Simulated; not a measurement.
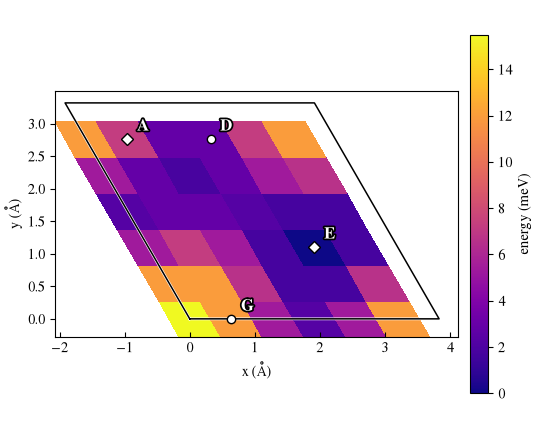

CO on a two-dimensional sheet of Te₂Pt of the 1H type (12 atoms of substrate and one adsorbate in a 2 × 2 cell). CO (O end down) is moved over the surface cell at a fixed height above a rigid substrate; the origin of the map has the adsorbate above Te5; the height is held at 3.70 Å. Places are given modulo a cell vector. The map is drawn in real space over the plane of the surface. The scan uses a 6 × 6 grid; 10 points were computed and 26 follow by symmetry. Places are given in fractions of the 1 × 1 surface cell. Energies are in meV, from the lowest grid point. At a fixed height the lowest place need not be the adsorption site. All numbers below come from an electronic-structure code, DFT PBE+D3(BJ), scalar-relativistic, plane waves, PAW. Settings: cutoff 420 eV, k-mesh 6×6×1, gaussian smearing 0.1 eV, no spin polarisation.

In the figure: one coloured cell a grid point, the outline of one cell of the plane, lettered points.

Q: Is G the lowest point of the computed grid?

A: No. G lies 12.0 meV above the lowest grid point, which is at a threefold hollow over a second-layer Pt atom, (4/6, 2/6) of the cell vectors.

Q: Rank the lettered points by energy, lowest first.

A: E (0.0 meV), D (2.9 meV), A (7.2 meV), G (12.0 meV).

Q: What kind of point is each of A, E: minimum, saddle, maximum or slope?

A: A: on a slope; E: minimum. (In these two coordinates alone; a stationary point may lie a little off the grid point.)

PAW datasets: the set soft_1.

Cost: the run behind this (14 atoms in its input) took 6.2 min of wall time on 2 threads of AMD EPYC 9R45 (Zen 5). The command was `dft run input.yaml --threads 2 --pin off --max-ram 6144MiB --backend cpu --events-out ev --progress --plain --runs-dir out`. The host was shared, so the time is rough. The program was a development build.
